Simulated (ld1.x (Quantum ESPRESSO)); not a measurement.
# Erbium: generating and testing a PAW potential

Task: generate the file, and judge it by its errors in other configurations, its logarithmic derivatives, its ghosts and its cutoff.

Method: ld1.x (Quantum ESPRESSO) 7.5, PBE, scalar-relativistic.

15 further runs of the same task are left out: 7 that didn't finish, 8 set aside as unsound or not needed.

## (1) The design

Typed settings, in words:

- element: erbium (Er, Z = 68)
- type: PAW
- frozen core: [Kr] 4d10
- valence charge: 22
- reference configuration: 4f12 5s2 5p6 5d0 6s1.5 6p0.5
- partial waves: 5s (bound): rcut 2.10, rcutus 2.35 bohr; 6s (bound): rcut 2.10, rcutus 2.35 bohr; 5p (bound): rcut 2.25, rcutus 2.40 bohr; 6p (bound): rcut 2.25, rcutus 2.40 bohr; 5d (bound, empty): rcut 3.25, rcutus 3.85 bohr; 5d channel at 0.25 Ry: rcut 3.25, rcutus 3.85 bohr; 4f (bound): rcut 1.10, rcutus 1.35 bohr; 4f channel at 0.95 Ry: rcut 1.10, rcutus 1.35 bohr
- local potential: all-electron potential smoothed inside 1.15 bohr (lloc = -1)
- core correction: Bessel-smoothed model core inside 1.20 bohr
- augmentation charge: BESSEL, radius 0.85 bohr

## (2) The generation run

File Er.in:

```
 &input
   title='Er', zed=68., rel=1, dft='PBE', iswitch=3,
   config='[Xe] 4f12 5d0 6s1.5 6p0.5',
   nld=4, rlderiv=4.20, eminld=-6.0, emaxld=5.0, deld=0.02
 /
 &inputp
   pseudotype=3, lpaw=.true., tm=.true., lloc=-1, rcloc=1.15,
   nlcc=.true., new_core_ps=.true., rcore=1.20,
   which_augfun='BESSEL', rmatch_augfun=0.85,
   file_pseudopw='Er.UPF', file_wfcaegen='ae.wfc', file_wfcncgen='nc.wfc', file_beta='beta', file_chi='chi', file_wfcusgen='us.wfc'
 /
8
5S  1  0   2.00   0.00  2.10  2.35  0.0
6S  2  0   1.50   0.00  2.10  2.35  0.0
5P  2  1   6.00   0.00  2.25  2.40  0.0
6P  3  1   0.50   0.00  2.25  2.40  0.0
5D  3  2   0.00   0.00  3.25  3.85  0.0
5D  3  2   0.00   0.25  3.25  3.85  0.0
4F  4  3  12.00   0.00  1.10  1.35  0.0
4F  4  3   0.00   0.95  1.10  1.35  0.0
 &test
   configts(1)='4f12 5s2 5p6 5d0 6s1.5 6p0.5'
 /
```

Command:

```sh
$ ld1.x < Er.in > Er.out
```

The output, Er.out (without the banner and most projector matrices):

```text
     Program LD1 v.7.5
     --------------------------- All-electron run ----------------------------

     Er
     scalar relativistic calculation

     atomic number is 68.00
     dft =PBE   lsd =0 sic =0 latt =0  beta=0.20 tr2=1.0E-14
     Exchange-correlation= PBE
                           (   1   4   3   4   0   0   0)
     mesh =1267 r(mesh) = 100.03222 a.u. xmin = -7.00 dx = 0.01250
     1 Ry =  13.60569312 eV, c = 137.03599908

     n l     nl                  e(Ry)          e(Ha)          e(eV)
     1 0     1S 1( 2.00)     -4217.1962     -2108.5981    -57377.8779
     2 0     2S 1( 2.00)      -708.5121      -354.2561     -9639.7984
     2 1     2P 1( 6.00)      -626.5984      -313.2992     -8525.3054
     3 0     3S 1( 2.00)      -158.7930       -79.3965     -2160.4893
     3 1     3P 1( 6.00)      -133.8803       -66.9401     -1821.5339
     4 0     4S 1( 2.00)       -31.3670       -15.6835      -426.7703
     4 1     4P 1( 6.00)       -23.1759       -11.5879      -315.3241
     3 2     3D 1(10.00)      -102.7209       -51.3604     -1397.5887
     5 0     5S 1( 2.00)        -3.8706        -1.9353       -52.6626
     5 1     5P 1( 6.00)        -1.9976        -0.9988       -27.1792
     4 2     4D 1(10.00)       -12.2095        -6.1047      -166.1187
     4 3     4F 1(12.00)        -0.2874        -0.1437        -3.9108
     5 2     5D 1( 0.00)        -0.1073        -0.0536        -1.4595
     6 0     6S 1( 1.50)        -0.3146        -0.1573        -4.2797
     6 1     6P 1( 0.50)        -0.1090        -0.0545        -1.4825

     final scf error:  8.0E-15 reached in  39 iterations

     Etot =  -26172.644859 Ry,  -13086.322429 Ha, -356096.974168 eV

     Ekin =   28379.474871 Ry,   14189.737436 Ha,  386122.426088 eV
     Encl =  -64233.698977 Ry,  -32116.849488 Ha, -873943.996433 eV
     Eh   =   10236.796350 Ry,    5118.398175 Ha,  139278.709700 eV
     Exc  =    -555.217103 Ry,    -277.608552 Ha,   -7554.113523 eV

     normalization and overlap integrals

     s(1S/1S) =  1.000000  <r> =   0.0204  <r2> =    0.0006  r(max) =   0.0128
     s(2S/2S) =  1.000000  <r> =   0.0865  <r2> =    0.0088  r(max) =   0.0728
     s(2P/2P) =  1.000000  <r> =   0.0767  <r2> =    0.0072  r(max) =   0.0596
     s(3S/3S) =  1.000000  <r> =   0.2253  <r2> =    0.0580  r(max) =   0.2081
     s(3P/3P) =  1.000000  <r> =   0.2245  <r2> =    0.0584  r(max) =   0.2030
     s(4S/4S) =  1.000000  <r> =   0.5081  <r2> =    0.2915  r(max) =   0.4750
     s(4P/4P) =  1.000000  <r> =   0.5391  <r2> =    0.3307  r(max) =   0.4931
     s(3D/3D) =  1.000000  <r> =   0.2038  <r2> =    0.0487  r(max) =   0.1662
     s(5S/5S) =  1.000000  <r> =   1.2531  <r2> =    1.7702  r(max) =   1.1113
     s(5P/5P) =  1.000000  <r> =   1.4955  <r2> =    2.5537  r(max) =   1.2751
     s(4D/4D) =  1.000000  <r> =   0.5838  <r2> =    0.3958  r(max) =   0.5120
     s(4F/4F) =  1.000000  <r> =   0.8308  <r2> =    0.9683  r(max) =   0.5120
     s(5D/5D) =  1.000000  <r> =   3.4393  <r2> =   15.3931  r(max) =   2.0761
     s(6S/6S) =  1.000000  <r> =   3.9639  <r2> =   17.9315  r(max) =   3.3384
     s(6P/6P) =  1.000000  <r> =   5.7493  <r2> =   38.2590  r(max) =   4.6786

     ------------------------ End of All-electron run ------------------------

     --------------------- Generating PAW atomic setup --------------------

      Generating local potential from pseudized AE potential:
      Matching radius rcloc =   1.1500

      Local pseudo, rcloc= 1.139 Estimated cut-off energy=    19.14 Ry

      Computing core charge for nlcc:

       r > 1.21 : true rho core
      Core charge pseudized with two Bessel functions
      Integrated core pseudo-charge :   6.52
      Wfc-us  5S rcutus= 2.353  Estimated cut-off energy=    10.32 Ry
      Wfc-us  6S rcutus= 2.353  Estimated cut-off energy=    21.05 Ry
      Wfc-us  5P rcutus= 2.412  Estimated cut-off energy=    14.67 Ry
      Wfc-us  6P rcutus= 2.412  Estimated cut-off energy=    27.18 Ry
      Wfc-us  5D rcutus= 3.879  Estimated cut-off energy=     7.60 Ry
      Wfc-us  5D rcutus= 3.879  Estimated cut-off energy=    12.53 Ry
      Wfc-us  4F rcutus= 1.357  Estimated cut-off energy=    86.39 Ry
      Wfc-us  4F rcutus= 1.357  Estimated cut-off energy=   131.44 Ry

     Required augmentation: BESSEL   radius:    0.850000
     Suggested rho cutoff for augmentation: 211.63 Ry

     Estimated PAW energy = -885.940088 Ryd

     The PAW screened D coefficients
     8.48786     8.30340     0.00000     0.00000     0.00000     0.00000
     0.00000     0.00000
     8.30340     6.52992     0.00000     0.00000     0.00000     0.00000
     0.00000     0.00000
     0.00000     0.00000     1.31169     1.37922     0.00000     0.00000
     0.00000     0.00000
     0.00000     0.00000     1.37922     0.75936     0.00000     0.00000
     0.00000     0.00000
     0.00000     0.00000     0.00000     0.00000    -0.07571     0.00977
     0.00000     0.00000
     0.00000     0.00000     0.00000     0.00000     0.00977     0.02665
     0.00000     0.00000
     0.00000     0.00000     0.00000     0.00000     0.00000     0.00000
    -1.79946    -0.96661
     0.00000     0.00000     0.00000     0.00000     0.00000     0.00000
    -0.96661    -0.78638

     The PAW descreened D coefficients (US)
     6.78910    -8.03200     0.00000     0.00000     0.00000     0.00000
     0.00000     0.00000
    -8.03200    -7.24759     0.00000     0.00000     0.00000     0.00000
     0.00000     0.00000
     0.00000     0.00000    10.09637    -3.92715     0.00000     0.00000
     0.00000     0.00000
     0.00000     0.00000    -3.92715    -3.32491     0.00000     0.00000
     0.00000     0.00000
     0.00000     0.00000     0.00000     0.00000    14.77676     8.63354
     0.00000     0.00000
     0.00000     0.00000     0.00000     0.00000     8.63354     4.49795
     0.00000     0.00000
     0.00000     0.00000     0.00000     0.00000     0.00000     0.00000
    23.81257    12.65756
     0.00000     0.00000     0.00000     0.00000     0.00000     0.00000
    12.65756     6.41965

     ------------------- End of pseudopotential generation -------------------

     [... the all-electron block is printed once more ...]


     Computing logarithmic derivative in   4.20705
     Computing logarithmic derivative in   4.20705
     Computing the partial wave expansion
     R is outside the sphere for l=    0 j= 0.00
     R is outside the sphere for l=    0 j= 0.00
     R is outside the sphere for l=    1 j= 0.00
     R is outside the sphere for l=    1 j= 0.00
     R is outside the sphere for l=    2 j= 0.00
     R is outside the sphere for l=    2 j= 0.00
     R is outside the sphere for l=    3 j= 0.00
     R is outside the sphere for l=    3 j= 0.00

     ---------------------- Testing the pseudopotential ----------------------

     Er
     scalar relativistic calculation

     atomic number is 68.00   valence charge is 22.00
     dft = SLA  PW   PBX  PBC   lsd =0 sic =0 latt =0  beta=0.20 tr2=1.0E-14
     mesh =1267 r(mesh) = 100.03222 xmin = -7.00 dx = 0.01250

     n l     nl             e AE (Ry)        e PS (Ry)    De AE-PS (Ry)
     4 3     4F   1(12.00)       -0.28744       -0.28757        0.00013
     1 0     5S   1( 2.00)       -3.87063       -3.87075        0.00012
     2 1     5P   1( 6.00)       -1.99764       -1.99775        0.00011
     3 2     5D   1( 0.00)       -0.10727       -0.10734        0.00007
     2 0     6S   1( 1.50)       -0.31455       -0.31460        0.00005
     3 1     6P   1( 0.50)       -0.10896       -0.10899        0.00003

     eps = 9.3E-15  iter = 12

     Etot =  -26172.644859 Ry,  -13086.322429 Ha, -356096.974168 eV
     Etotps =  -885.940110 Ry,    -442.970055 Ha,  -12053.829256 eV

     Ekin =     716.134644 Ry,     358.067322 Ha,    9743.508206 eV
     Encl =   -1418.884651 Ry,    -709.442325 Ha,  -19304.909137 eV
     Ehrt =     372.026881 Ry,     186.013441 Ha,    5061.683579 eV
     Ecxc =    -555.216984 Ry,    -277.608492 Ha,   -7554.111904 eV
     (Ecc =     -12.949804 Ry,      -6.474902 Ha,    -176.191059 eV)

     ---------------------- End of pseudopotential test ----------------------
```

Run time: 3.4 s. Hardware: 1 thread of Intel Xeon Platinum 8488C, shared host. (Generation and the later configuration tests together.)

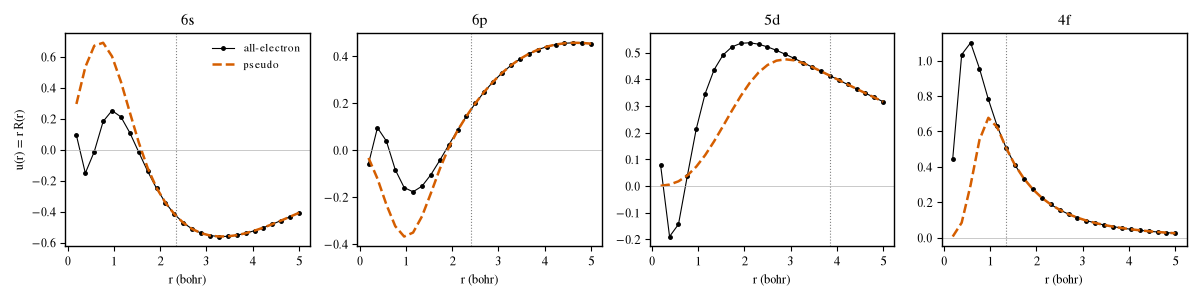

All-electron and pseudo partial waves (6s, 6p, 5d, 4f), with the matching radii dotted. The curves join 26 sampled radii, too few to resolve the innermost nodes.

## (3) Transferability test

File Er.test.in:

```
 &input
   title='Er', zed=68., rel=1, dft='PBE', iswitch=2,
   config='[Xe] 4f12 5d0 6s1.5 6p0.5'
 /
 &test
   file_pseudo='Er.UPF', nconf=8,
   configts(1)='4f12 5s2 5p6 5d0 6s1.5 6p0.5',
   configts(2)='4f12 5s2 5p6 5d0 6s2 6p0',
   configts(3)='4f12 5s2 5p6 5d0 6s1 6p0',
   configts(4)='4f12 5s2 5p6 5d0 6s0 6p0',
   configts(5)='4f13 5s2 5p6 5d0 6s0 6p0',
   configts(6)='4f11 5s2 5p6 5d0 6s0 6p0',
   configts(7)='4f12 5s2 5p6 5d0 6s1 6p1',
   configts(8)='4f10 5s2 5p6 5d0 6s0 6p0'
 /
```

Command:

```sh
$ ld1.x < Er.test.in > Er.test.out
```

Er.test.out, the pseudopotential blocks:

```text
     ---------------------- Testing the pseudopotential ----------------------

     Er
     scalar relativistic calculation

     atomic number is 68.00   valence charge is 22.00
     dft =SLA  PW   PBX  PBC   lsd =0 sic =0 latt =0  beta=0.20 tr2=1.0E-14
     mesh =1267 r(mesh) = 100.03222 xmin = -7.00 dx = 0.01250

     n l     nl             e AE (Ry)        e PS (Ry)    De AE-PS (Ry)
     4 3     4F   1(12.00)       -0.28744       -0.28757        0.00013
     1 0     5S   1( 2.00)       -3.87063       -3.87075        0.00012
     2 1     5P   1( 6.00)       -1.99764       -1.99775        0.00011
     3 2     5D   1( 0.00)       -0.10727       -0.10734        0.00007
     2 0     6S   1( 1.50)       -0.31455       -0.31460        0.00005
     3 1     6P   1( 0.50)       -0.10896       -0.10899        0.00003

     eps = 9.3E-15  iter = 12

     Etot =  -26172.644859 Ry,  -13086.322429 Ha, -356096.974168 eV
     Etotps =  -885.940110 Ry,    -442.970055 Ha,  -12053.829256 eV

     Ekin =     716.134644 Ry,     358.067322 Ha,    9743.508206 eV
     Encl =   -1418.884651 Ry,    -709.442325 Ha,  -19304.909137 eV
     Ehrt =     372.026881 Ry,     186.013441 Ha,    5061.683579 eV
     Ecxc =    -555.216984 Ry,    -277.608492 Ha,   -7554.111904 eV
     (Ecc =     -12.949804 Ry,      -6.474902 Ha,    -176.191059 eV)

     ---------------------- End of pseudopotential test ----------------------

     ---------------------- Testing the pseudopotential ----------------------

     Er
     scalar relativistic calculation

     atomic number is 68.00   valence charge is 22.00
     dft =SLA  PW   PBX  PBC   lsd =0 sic =0 latt =0  beta=0.20 tr2=1.0E-14
     mesh =1267 r(mesh) = 100.03222 xmin = -7.00 dx = 0.01250

     n l     nl             e AE (Ry)        e PS (Ry)    De AE-PS (Ry)
     4 3     4F   1(12.00)       -0.23043       -0.23118        0.00076
     1 0     5S   1( 2.00)       -3.81161       -3.81114       -0.00047
     2 1     5P   1( 6.00)       -1.93906       -1.93910        0.00004
     3 2     5D   1( 0.00)       -0.06717       -0.06766        0.00048
     2 0     6S   1( 2.00)       -0.28155       -0.28126       -0.00029
     3 1     6P   1( 0.00)       -0.08328       -0.08332        0.00004

     eps = 2.5E-15  iter = 23

     Etot =  -26172.745710 Ry,  -13086.372855 Ha, -356098.346314 eV
     Etotps =  -886.040939 Ry,    -443.020470 Ha,  -12055.201117 eV
     dEtot_ae =      -0.100851 Ry
     dEtot_ps =      -0.100830 Ry,   Delta E=      -0.000021 Ry

     Ekin =     716.144787 Ry,     358.072394 Ha,    9743.646204 eV
     Encl =   -1420.180420 Ry,    -710.090210 Ha,  -19322.538970 eV
     Ehrt =     373.254187 Ry,     186.627094 Ha,    5078.381929 eV
     Ecxc =    -555.259494 Ry,    -277.629747 Ha,   -7554.690279 eV
     (Ecc =     -12.949804 Ry,      -6.474902 Ha,    -176.191059 eV)

     ---------------------- End of pseudopotential test ----------------------

     ---------------------- Testing the pseudopotential ----------------------

     Er
     scalar relativistic calculation

     atomic number is 68.00   valence charge is 22.00
     dft =SLA  PW   PBX  PBC   lsd =0 sic =0 latt =0  beta=0.20 tr2=1.0E-14
     mesh =1267 r(mesh) = 100.03222 xmin = -7.00 dx = 0.01250

     n l     nl             e AE (Ry)        e PS (Ry)    De AE-PS (Ry)
     4 3     4F   1(12.00)       -0.71428       -0.71197       -0.00231
     1 0     5S   1( 2.00)       -4.30073       -4.30159        0.00086
     2 1     5P   1( 6.00)       -2.42710       -2.42749        0.00039
     3 2     5D   1( 0.00)       -0.48993       -0.49101        0.00108
     2 0     6S   1( 1.00)       -0.66574       -0.66679        0.00105
     3 1     6P   1( 0.00)       -0.40271       -0.40352        0.00081

     eps = 2.5E-15  iter = 19

     Etot =  -26172.276656 Ry,  -13086.138328 Ha, -356091.964506 eV
     Etotps =  -885.571444 Ry,    -442.785722 Ha,  -12048.813309 eV
     dEtot_ae =       0.368203 Ry
     dEtot_ps =       0.368665 Ry,   Delta E=      -0.000462 Ry

     Ekin =     716.175810 Ry,     358.087905 Ha,    9744.068289 eV
     Encl =   -1409.672041 Ry,    -704.836021 Ha,  -19179.565200 eV
     Ehrt =     362.909934 Ry,     181.454967 Ha,    4937.641193 eV
     Ecxc =    -554.985146 Ry,    -277.492573 Ha,   -7550.957591 eV
     (Ecc =     -12.949804 Ry,      -6.474902 Ha,    -176.191059 eV)

     ---------------------- End of pseudopotential test ----------------------

     ---------------------- Testing the pseudopotential ----------------------

     Er
     scalar relativistic calculation

     atomic number is 68.00   valence charge is 22.00
     dft =SLA  PW   PBX  PBC   lsd =0 sic =0 latt =0  beta=0.20 tr2=1.0E-14
     mesh =1267 r(mesh) = 100.03222 xmin = -7.00 dx = 0.01250

     n l     nl             e AE (Ry)        e PS (Ry)    De AE-PS (Ry)
     4 3     4F   1(12.00)       -1.28158       -1.28092       -0.00067
     1 0     5S   1( 2.00)       -4.87461       -4.87697        0.00236
     2 1     5P   1( 6.00)       -2.99670       -2.99854        0.00185
     3 2     5D   1( 0.00)       -0.99065       -0.99149        0.00084
     2 0     6S   1( 0.00)       -1.09388       -1.09097       -0.00291
     3 1     6P   1( 0.00)       -0.75666       -0.76279        0.00614  !

     eps = 9.5E-15  iter = 17

     Etot =  -26171.398004 Ry,  -13085.699002 Ha, -356080.009847 eV
     Etotps =  -884.691747 Ry,    -442.345873 Ha,  -12036.844416 eV
     dEtot_ae =       1.246855 Ry
     dEtot_ps =       1.248363 Ry,   Delta E=      -0.001508 Ry

     Ekin =     715.339817 Ry,     357.669908 Ha,    9732.694023 eV
     Encl =   -1396.553010 Ry,    -698.276505 Ha,  -19001.071690 eV
     Ehrt =     351.204707 Ry,     175.602354 Ha,    4778.383468 eV
     Ecxc =    -554.683260 Ry,    -277.341630 Ha,   -7546.850216 eV
     (Ecc =     -12.949804 Ry,      -6.474902 Ha,    -176.191059 eV)

     ---------------------- End of pseudopotential test ----------------------
```

4 tests gave no usable energy difference (4f13 5s2 5p6 5d0 6s0 6p0; 4f11 5s2 5p6 5d0 6s0 6p0; 4f12 5s2 5p6 5d0 6s1 6p1; 4f10 5s2 5p6 5d0 6s0 6p0); the test run stopped with "negative rho".

Excitation and ionisation energies from 4f12 5s2 5p6 5d0 6s1.5 6p0.5, with the error of the potential.

| valence configuration | charge | ΔE all-electron (eV) | error AE − PS (meV) |
| --- | --- | --- | --- |
| 4f12 5s2 5p6 5d0 6s2 6p0 | 0 | -1.372 | -0.3 |
| 4f12 5s2 5p6 5d0 6s1 6p0 | +1 | 5.010 | -6.3 |
| 4f12 5s2 5p6 5d0 6s0 6p0 | +2 | 16.964 | -21 |

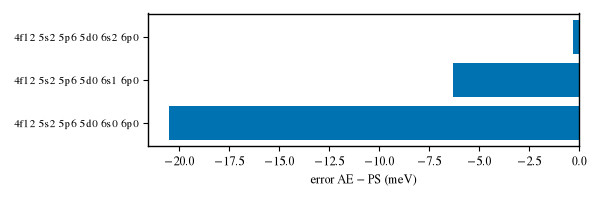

Error of the potential in each test configuration.

## (4) Does it scatter like the atom?

Taken from the files of the generation run. The phase is arctan(r·u′/u) with u = r·R, unwrapped, with energies in Ry. A pole is an energy at which the radial function vanishes at the test radius. The pseudo phase is shifted by a multiple of π to meet the all-electron one at the reference energy. Levels narrower than the energy grid can be missing from the poles. Left out: s, p, where the overlap operator is not positive , so their phases aren't trusted. The last column is the largest difference on the grid between −1 and +1 Ry.

```tsv
channel	radius (bohr)	reference (Ry)	poles AE	poles PS	window around the reference with phases within 0.05 rad (Ry)	largest difference near zero (rad)
d	4.21	-0.11	0.10, 2.27	-0.27, 0.10, 3.23	-0.2 to 0.7	3.133
f	4.21	-0.29	-0.29, 1.71, 4.42	-0.29, 1.71, 4.42	the whole range	0.002
```

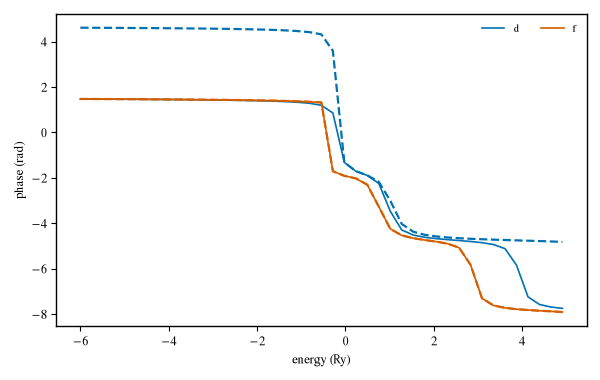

All-electron (solid) and pseudo (dashed) phases against energy.

## (5) Cutoff and ghost test in a Bessel basis

This step uses the generator's waves and projectors in a separate script. Basis: spherical Bessel functions vanishing at 20 bohr, q² up to the cutoff; potential fixed at the reference.

No cutoffs are read. The overlap operator is not positive in s, p (lowest eigenvalue -0.457), so the test is not defined there. Ghost test: ghost state, bound below the all-electron valence or empty levels of the same l: d at -3.7 eV (s, p not tested).

## (6) Outcome

| quantity | value |
| --- | --- |
| cutoffs | not determined |
| bound ghosts | d at -3.68 eV |
| largest test error (AE − PS) | -21 meV, for 4f12 5s2 5p6 5d0 6s0 6p0 (4 tests unsolved) |
| largest phase difference near zero energy, channels read | 3.133 rad |
| lowest eigenvalue of the overlap (Bessel basis) | -0.457 (p) |

In words: It has a bound ghost (d), a state that the atom doesn't have, and that rules the file out. The overlap operator is not positive definite in s, p, so a plane-wave run would break down once the basis is large enough. The worst unpolarised test, 4f12 5s2 5p6 5d0 6s0 6p0, is off by 21 meV on 17.0 eV; by total energies transferability rates as good where solved. Atomic tests can pass in spite of a ghost, since they solve only for the levels asked. The test run broke off, so later configurations gave nothing; the verdict rests on few tests. No cutoffs are read. Of the channels read, d scatters worst near zero energy, by up to 3.13 rad. A step near π is an extra or missing state, not a misfit of shape. These are tests on the free atom; a crystal test is still owed.
